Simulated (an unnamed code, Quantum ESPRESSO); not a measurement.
# Quantum ESPRESSO and the unnamed code on the carriers of NaMgBr3 (invented, perovskite type), part 4 of 5

How far can the band-edge numbers of NaMgBr3 (invented, perovskite type) be trusted? Compute them twice, with different programs.

Quantum ESPRESSO 7.5 and the unnamed code; DFT PBE, scalar-relativistic, plane waves, GBRV ultrasoft pseudopotentials (the session's first sound run).

So far, electron density-of-states mass at 300 K (m_e): step 5 (transport from the interpolated bands, Quantum ESPRESSO) 0.264.

## 7. Zone-centre phonons and dielectric response, Quantum ESPRESSO

Polar scattering is set by the two dielectric constants and the longitudinal optical modes, which linear response at the zone centre gives.

This step: DFT PBE, scalar-relativistic, plane waves, GBRV ultrasoft pseudopotentials (Quantum ESPRESSO 7.5).

Input file ph.in:

```
phonons
&inputph
   prefix = 'x'
   outdir = './tmp'
   fildyn = 'g.dyn'
   tr2_ph = 1.0d-16
   epsil = .true.
/
0.000000000 0.000000000 0.000000000
```

Input file scf.in:

```
&control
   calculation = 'scf'
   prefix = 'x'
   outdir = './tmp'
   pseudo_dir = './pseudo'
   tprnfor = .true.
   tstress = .true.
/
&system
   ibrav = 0
   nat = 5
   ntyp = 3
   ecutwfc = 45.0
   ecutrho = 270.0
   occupations = 'fixed'
   nbnd = 22
/
&electrons
   conv_thr = 1.0d-12
   mixing_beta = 0.7
   electron_maxstep = 100
/
ATOMIC_SPECIES
 Na     22.9898  Na.upf
 Mg     24.3050  Mg.upf
 Br     79.9040  Br.upf
CELL_PARAMETERS angstrom
     5.311130960    0.000000000    0.000000000
     0.000000000    5.311130960    0.000000000
     0.000000000    0.000000000    5.311130960
ATOMIC_POSITIONS crystal
 Na     0.000000000   0.000000000   0.000000000
 Mg     0.500000000   0.500000000   0.500000000
 Br     0.500000000   0.500000000   0.000000000
 Br     0.500000000   0.000000000   0.500000000
 Br     0.000000000   0.500000000   0.500000000
K_POINTS automatic
 4 4 4 0 0 0
```

Launch:

```console
$ OMP_NUM_THREADS=1 mpirun -n 4 ph.x -nk 4 -in ph.in > ph.out
```

Log:

```text
[banner, memory and clock lines left out]
Program PHONON v.7.5

     ./tmp/x.save/

     IMPORTANT: XC functional enforced from input :
     Exchange-correlation= PBE
                           (   1   4   3   4   0   0   0)
     Any further DFT definition will be discarded
     Please, verify this is what you really want

     G-vector sticks info

     Reading collected, re-writing distributed wavefunctions in ./tmp/

     Number and degeneracy of irreps per q-point
       N         xq(1)         xq(2)         xq(3)   N irreps
       1   0.000000000   0.000000000   0.000000000       5
        3   3   3   3   3

     Calculation of q =    0.0000000   0.0000000   0.0000000

     phonons

     bravais-lattice index     =            0
     lattice parameter (alat)  =      10.0366  a.u.
     unit-cell volume          =    1011.0151 (a.u.)^3
     number of atoms/cell      =            5
     number of atomic types    =            3
     kinetic-energy cut-off    =      45.0000  Ry
     charge density cut-off    =     270.0000  Ry
     convergence threshold     =      1.0E-16
     beta                      =       0.7000
     number of iterations used =            4
     Exchange-correlation= PBE
                           (   1   4   3   4   0   0   0)

     celldm(1)=   10.03658  celldm(2)=    0.00000  celldm(3)=    0.00000
     celldm(4)=    0.00000  celldm(5)=    0.00000  celldm(6)=    0.00000

     crystal axes: (cart. coord. in units of alat)
               a(1) = (  1.0000  0.0000  0.0000 )
               a(2) = (  0.0000  1.0000  0.0000 )
               a(3) = (  0.0000  0.0000  1.0000 )

     reciprocal axes: (cart. coord. in units 2 pi/alat)
               b(1) = (  1.0000  0.0000  0.0000 )
               b(2) = (  0.0000  1.0000  0.0000 )
               b(3) = (  0.0000  0.0000  1.0000 )

     Atoms inside the unit cell:

     Cartesian axes

     site n.  atom      mass           positions (alat units)
        1  Na     22.9898   tau(    1) = (    0.00000    0.00000    0.00000  )
        2  Mg     24.3050   tau(    2) = (    0.50000    0.50000    0.50000  )
        3  Br     79.9040   tau(    3) = (    0.50000    0.50000    0.00000  )
        4  Br     79.9040   tau(    4) = (    0.50000    0.00000    0.50000  )
        5  Br     79.9040   tau(    5) = (    0.00000    0.50000    0.50000  )

     Computing dynamical matrix for
                    q = (   0.0000000   0.0000000   0.0000000 )

     49 Sym.Ops. (with q -> -q+G )

     G cutoff =  688.9311  (  75445 G-vectors)     FFT grid: ( 54, 54, 54)
     G cutoff =  459.2874  (  41347 G-vectors)  smooth grid: ( 45, 45, 45)
     number of k points=    10
                       cart. coord. in units 2pi/alat
        k(    1) = (   0.0000000   0.0000000   0.0000000), wk =   0.0312500
        k(    2) = (   0.0000000   0.0000000   0.2500000), wk =   0.1875000
        k(    3) = (   0.0000000   0.0000000  -0.5000000), wk =   0.0937500
        k(    4) = (   0.0000000   0.2500000   0.2500000), wk =   0.3750000
        k(    5) = (   0.0000000   0.2500000  -0.5000000), wk =   0.3750000
        k(    6) = (   0.0000000  -0.5000000  -0.5000000), wk =   0.0937500
        k(    7) = (   0.2500000   0.2500000   0.2500000), wk =   0.2500000
        k(    8) = (   0.2500000   0.2500000  -0.5000000), wk =   0.3750000
        k(    9) = (   0.2500000  -0.5000000  -0.5000000), wk =   0.1875000
        k(   10) = (  -0.5000000  -0.5000000  -0.5000000), wk =   0.0312500

     PseudoPot. # 1 for Na read from file:
     ./pseudo/Na.upf
     Pseudo is Ultrasoft, Zval =  9.0
     Using radial grid of  819 points,  5 beta functions with:
                l(1) =   0
                l(2) =   0
                l(3) =   1
                l(4) =   1
                l(5) =   2
     Q(r) pseudized with  8 coefficients,  rinner =    1.250   1.250   1.250
                                                       1.250   1.250

     PseudoPot. # 2 for Mg read from file:
     ./pseudo/Mg.upf
     Pseudo is Ultrasoft, Zval = 10.0
     Using radial grid of  821 points,  7 beta functions with:
                l(1) =   0
                l(2) =   0
                l(3) =   0
                l(4) =   1
                l(5) =   1
                l(6) =   2
                l(7) =   2
     Q(r) pseudized with  8 coefficients,  rinner =    1.200   1.200   1.200
                                                       1.200   1.200

     PseudoPot. # 3 for Br read from file:
     ./pseudo/Br.upf
     Pseudo is Ultrasoft + core correction, Zval =  7.0
     Using radial grid of  879 points,  6 beta functions with:
                l(1) =   0
                l(2) =   0
                l(3) =   1
                l(4) =   1
                l(5) =   2
                l(6) =   2
     Q(r) pseudized with  8 coefficients,  rinner =    1.100   1.100   1.100
                                                       1.100   1.100

     Mode symmetry, O_h (m-3m)  point group:

     Electric field:
     Dielectric constant
     Born effective charges as d Force / d E

     Atomic displacements:
     There are    5 irreducible representations

     Representation     1      3 modes -  To be done

     Representation     2      3 modes -  To be done

     Representation     3      3 modes -  To be done

     Representation     4      3 modes -  To be done

     Representation     5      3 modes -  To be done

     Alpha used in Ewald sum =   2.5000

     Electric Fields Calculation

      thresh= 1.000E-02 alpha_mix =  0.700 |ddv_scf|^2 =  1.151E-07

      thresh= 3.393E-05 alpha_mix =  0.700 |ddv_scf|^2 =  1.184E-08

      thresh= 1.088E-05 alpha_mix =  0.700 |ddv_scf|^2 =  1.231E-09

      thresh= 3.509E-06 alpha_mix =  0.700 |ddv_scf|^2 =  2.253E-10

      thresh= 1.501E-06 alpha_mix =  0.700 |ddv_scf|^2 =  6.882E-13

      thresh= 8.296E-08 alpha_mix =  0.700 |ddv_scf|^2 =  4.987E-15

      thresh= 7.062E-09 alpha_mix =  0.700 |ddv_scf|^2 =  4.104E-16

      thresh= 2.026E-09 alpha_mix =  0.700 |ddv_scf|^2 =  2.863E-18

     End of electric fields calculation

          Dielectric constant in cartesian axis

          (       3.161207096       0.000000000       0.000000000 )
          (       0.000000000       3.161207096       0.000000000 )
          (       0.000000000       0.000000000       3.161207096 )

          Effective charges (d Force / dE) in cartesian axis without acoustic sum rule applied (asr)

           atom    1  Na    Mean Z*:        1.36812
      Ex  (        1.36812        0.00000        0.00000 )
      Ey  (        0.00000        1.36812        0.00000 )
      Ez  (        0.00000        0.00000        1.36812 )
           atom    2  Mg    Mean Z*:        2.43295
[...]
Ey  (        0.00000       -0.84913        0.00000 )
      Ez  (        0.00000        0.00000       -0.84913 )

          Effective charges Sum: Mean:       -0.00040
             -0.00040        0.00000        0.00000
              0.00000       -0.00040        0.00000
              0.00000        0.00000       -0.00040

          Effective charges (d Force / dE) in cartesian axis with asr applied:
           atom    1  Na    Mean Z*:        1.36820
      E*x (        1.36820        0.00000        0.00000 )
      E*y (        0.00000        1.36820        0.00000 )
      E*z (        0.00000        0.00000        1.36820 )
           atom    2  Mg    Mean Z*:        2.43303
      E*x (        2.43303        0.00000        0.00000 )
      E*y (        0.00000        2.43303        0.00000 )
      E*z (        0.00000        0.00000        2.43303 )
           atom    3  Br    Mean Z*:       -1.26708
      E*x (       -0.84905        0.00000        0.00000 )
      E*y (        0.00000       -0.84905        0.00000 )
      E*z (        0.00000        0.00000       -2.10314 )
           atom    4  Br    Mean Z*:       -1.26708
      E*x (       -0.84905        0.00000        0.00000 )
      E*y (        0.00000       -2.10314        0.00000 )
      E*z (        0.00000        0.00000       -0.84905 )
           atom    5  Br    Mean Z*:       -1.26708
      E*x (       -2.10314        0.00000        0.00000 )
      E*y (        0.00000       -0.84905        0.00000 )
      E*z (        0.00000        0.00000       -0.84905 )

     Representation #   1 modes #   1   2   3

     Self-consistent Calculation

      thresh= 1.000E-02 alpha_mix =  0.700 |ddv_scf|^2 =  8.219E-08

      thresh= 2.867E-05 alpha_mix =  0.700 |ddv_scf|^2 =  3.602E-08

      thresh= 1.898E-05 alpha_mix =  0.700 |ddv_scf|^2 =  1.675E-10

      thresh= 1.294E-06 alpha_mix =  0.700 |ddv_scf|^2 =  1.111E-11

      thresh= 3.333E-07 alpha_mix =  0.700 |ddv_scf|^2 =  2.158E-13

      thresh= 4.645E-08 alpha_mix =  0.700 |ddv_scf|^2 =  1.885E-15

      thresh= 4.342E-09 alpha_mix =  0.700 |ddv_scf|^2 =  6.488E-17

     End of self-consistent calculation

     Convergence has been achieved

     Representation #   2 modes #   4   5   6

     Self-consistent Calculation

      thresh= 1.000E-02 alpha_mix =  0.700 |ddv_scf|^2 =  5.249E-07

[...]
End of self-consistent calculation

     Convergence has been achieved

     Representation #   3 modes #   7   8   9

     Self-consistent Calculation

[...]
End of self-consistent calculation

     Convergence has been achieved

     Representation #   4 modes #  10  11  12

     Self-consistent Calculation

[...]
thresh= 4.590E-09 alpha_mix =  0.700 |ddv_scf|^2 =  1.852E-16

      thresh= 1.361E-09 alpha_mix =  0.700 |ddv_scf|^2 =  4.551E-18

     End of self-consistent calculation

     Convergence has been achieved

     Representation #   5 modes #  13  14  15

     Self-consistent Calculation

      thresh= 1.000E-02 alpha_mix =  0.700 |ddv_scf|^2 =  3.038E-08

      thresh= 1.743E-05 alpha_mix =  0.700 |ddv_scf|^2 =  2.171E-09

      thresh= 4.659E-06 alpha_mix =  0.700 |ddv_scf|^2 =  6.977E-11

      thresh= 8.353E-07 alpha_mix =  0.700 |ddv_scf|^2 =  7.767E-13

      thresh= 8.813E-08 alpha_mix =  0.700 |ddv_scf|^2 =  8.888E-16

      thresh= 2.981E-09 alpha_mix =  0.700 |ddv_scf|^2 =  3.527E-17

     End of self-consistent calculation

     Convergence has been achieved

     Number of q in the star =    1
     List of q in the star:
          1   0.000000000   0.000000000   0.000000000

          Dielectric constant in cartesian axis

          (       3.161207096       0.000000000       0.000000000 )
          (       0.000000000       3.161207096       0.000000000 )
          (       0.000000000       0.000000000       3.161207096 )

          Effective charges (d Force / dE) in cartesian axis without acoustic sum rule applied (asr)

           atom    1  Na    Mean Z*:        1.36812
      Ex  (        1.36812        0.00000        0.00000 )
      Ey  (        0.00000        1.36812        0.00000 )
      Ez  (        0.00000        0.00000        1.36812 )
           atom    2  Mg    Mean Z*:        2.43295
      Ex  (        2.43295        0.00000        0.00000 )
      Ey  (        0.00000        2.43295        0.00000 )
      Ez  (        0.00000        0.00000        2.43295 )
           atom    3  Br    Mean Z*:       -1.26716
      Ex  (       -0.84913        0.00000        0.00000 )
      Ey  (        0.00000       -0.84913        0.00000 )
      Ez  (        0.00000        0.00000       -2.10322 )
           atom    4  Br    Mean Z*:       -1.26716
      Ex  (       -0.84913        0.00000        0.00000 )
      Ey  (        0.00000       -2.10322        0.00000 )
      Ez  (        0.00000        0.00000       -0.84913 )
           atom    5  Br    Mean Z*:       -1.26716
      Ex  (       -2.10322        0.00000        0.00000 )
      Ey  (        0.00000       -0.84913        0.00000 )
      Ez  (        0.00000        0.00000       -0.84913 )

          Effective charges Sum: Mean:       -0.00040
             -0.00040        0.00000        0.00000
              0.00000       -0.00040        0.00000
              0.00000        0.00000       -0.00040

          Effective charges (d Force / dE) in cartesian axis with asr applied:
           atom    1  Na    Mean Z*:        1.36820
      E*x (        1.36820        0.00000        0.00000 )
      E*y (        0.00000        1.36820        0.00000 )
      E*z (        0.00000        0.00000        1.36820 )
           atom    2  Mg    Mean Z*:        2.43303
      E*x (        2.43303        0.00000        0.00000 )
      E*y (        0.00000        2.43303        0.00000 )
      E*z (        0.00000        0.00000        2.43303 )
           atom    3  Br    Mean Z*:       -1.26708
      E*x (       -0.84905        0.00000        0.00000 )
      E*y (        0.00000       -0.84905        0.00000 )
      E*z (        0.00000        0.00000       -2.10314 )
           atom    4  Br    Mean Z*:       -1.26708
      E*x (       -0.84905        0.00000        0.00000 )
      E*y (        0.00000       -2.10314        0.00000 )
      E*z (        0.00000        0.00000       -0.84905 )
           atom    5  Br    Mean Z*:       -1.26708
      E*x (       -2.10314        0.00000        0.00000 )
      E*y (        0.00000       -0.84905        0.00000 )
      E*z (        0.00000        0.00000       -0.84905 )

     Diagonalizing the dynamical matrix

     q = (    0.000000000   0.000000000   0.000000000 )

 **************************************************************************
     freq (    1) =      -2.386452 [THz] =     -79.603482 [cm-1]
     freq (    2) =      -2.386452 [THz] =     -79.603482 [cm-1]
     freq (    3) =      -2.386452 [THz] =     -79.603482 [cm-1]
     freq (    4) =      -0.282731 [THz] =      -9.430877 [cm-1]
     freq (    5) =      -0.282731 [THz] =      -9.430877 [cm-1]
     freq (    6) =      -0.282731 [THz] =      -9.430877 [cm-1]
     freq (    7) =       0.727689 [THz] =      24.273088 [cm-1]
     freq (    8) =       0.727689 [THz] =      24.273088 [cm-1]
     freq (    9) =       0.727689 [THz] =      24.273088 [cm-1]
     freq (   10) =       2.486513 [THz] =      82.941143 [cm-1]
     freq (   11) =       2.486513 [THz] =      82.941143 [cm-1]
     freq (   12) =       2.486513 [THz] =      82.941143 [cm-1]
     freq (   13) =       6.110829 [THz] =     203.835309 [cm-1]
     freq (   14) =       6.110829 [THz] =     203.835309 [cm-1]
     freq (   15) =       6.110829 [THz] =     203.835309 [cm-1]
 **************************************************************************

     Mode symmetry, O_h (m-3m)  point group:

     freq (   1-   3) =        -79.6  [cm-1]   --> T_1u G_15  G_4- I
     freq (   4-   6) =         -9.4  [cm-1]   --> T_1u G_15  G_4- I
     freq (   7-   9) =         24.3  [cm-1]   --> T_2u G_25  G_5-
     freq (  10-  12) =         82.9  [cm-1]   --> T_1u G_15  G_4- I
     freq (  13-  15) =        203.8  [cm-1]   --> T_1u G_15  G_4- I
```

ε∞:

```
3.16 0.00 0.00
0.00 3.16 0.00
0.00 0.00 3.16
```

Born charge (rows field, columns displacement), before the sum rule (e), principal values of the symmetric part by kind of site:

```csv
atom,atoms with these values,low,middle,high,mean
Na1,1,1.37,1.37,1.37,1.37
Mg2,1,2.43,2.43,2.43,2.43
Br3,3,-2.10,-0.85,-0.85,-1.27
```

In full for Br3:

```
-0.85  0.00  0.00
 0.00 -0.85  0.00
 0.00  0.00 -2.10
```

Normalised displacements of the dynamical-matrix file; no sum rule. Modes at Γ, with each element's share of the kinetic energy (negative means imaginary):

```csv
mode,frequency (cm⁻¹),symmetry,Na %,Mg %,Br %
1,-79.6,T_1u G_15 G_4- I,89,0,11
2,-79.6,T_1u G_15 G_4- I,89,0,11
3,-79.6,T_1u G_15 G_4- I,89,0,11
4,-9.4,T_1u G_15 G_4- I,7,9,83
5,-9.4,T_1u G_15 G_4- I,7,9,83
6,-9.4,T_1u G_15 G_4- I,7,9,83
7,24.3,T_2u G_25 G_5-,0,0,100
8,24.3,T_2u G_25 G_5-,0,0,100
9,24.3,T_2u G_25 G_5-,0,0,100
10,82.9,T_1u G_15 G_4- I,3,32,64
11,82.9,T_1u G_15 G_4- I,3,32,64
12,82.9,T_1u G_15 G_4- I,3,32,64
13,203.8,T_1u G_15 G_4- I,0,58,42
14,203.8,T_1u G_15 G_4- I,0,58,42
15,203.8,T_1u G_15 G_4- I,0,58,42
```

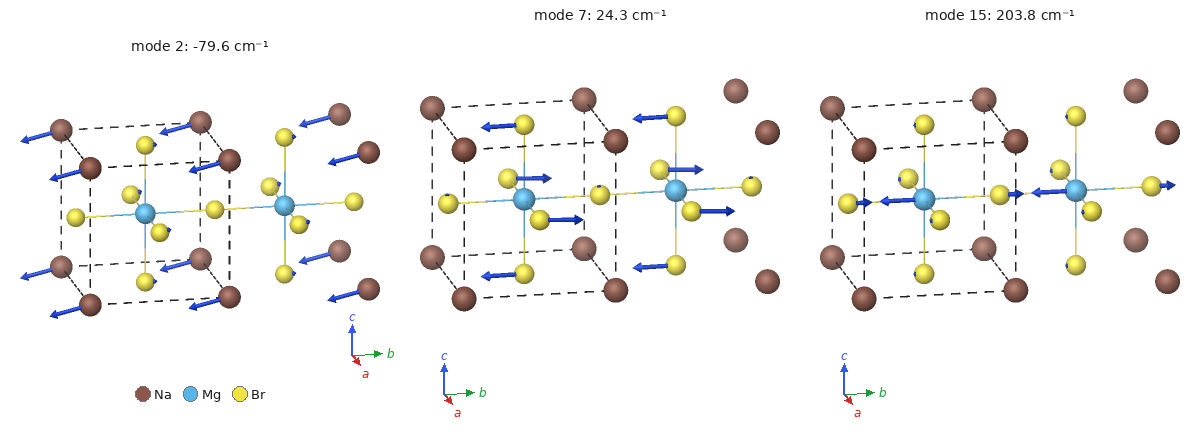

Displacement patterns of modes 2, 7 and 15 at Γ; arrows are exaggerated. 1×2×1 cells are drawn. Some periodic images of atoms are drawn too.

(Part 4 of 5 ends here.)

[Launcher and loader lines and one remark on files are left out of these logs.]

[Logs are printed without paths, hosts, clocks, repeated set-up lines and the standing remarks that a program may print on its own settings, such as how far it seeks lower states.]

[Hosts, paths, dates, database ids (printed as entryN), source tags and the programs' standing remarks are cut or masked in the printed files.]
